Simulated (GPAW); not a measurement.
# Charge redistribution in LiTaO₃

LiTaO₃ in the trigonal space group R3c, a = 5.207 Å and c = 13.917 Å. Plotted is the PBE density from GPAW (a 550 eV cutoff and 5 × 5 × 5 k-points) minus the superposed densities of free spherical atoms, in a plane that holds the shortest Ta–O distance. The cell and the atoms were relaxed with PBE first. Red marks more electrons than in the free atoms, blue fewer; grey discs hide the 0.65 Å about each nucleus in or near the plane.

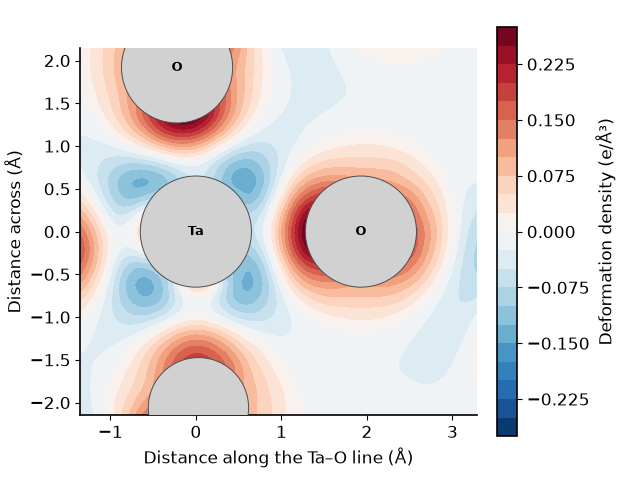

Ta and O are 1.94 Å apart. Halfway between them the deformation density is 0.080 e/Å³. Summed over the region nearest to each atom, the charges are O −0.29 e, Li +0.19 e and Ta +0.70 e (positive: electrons lost).

Unless a measurement is named, the values are calculated.

The run (GPAW, SCF and density, PBE, LiTaO3, 10 atoms, k-mesh 5×5×5, cutoff 550 eV) took 15 s on 8 MPI ranks of Arm Neoverse V2, shared host.
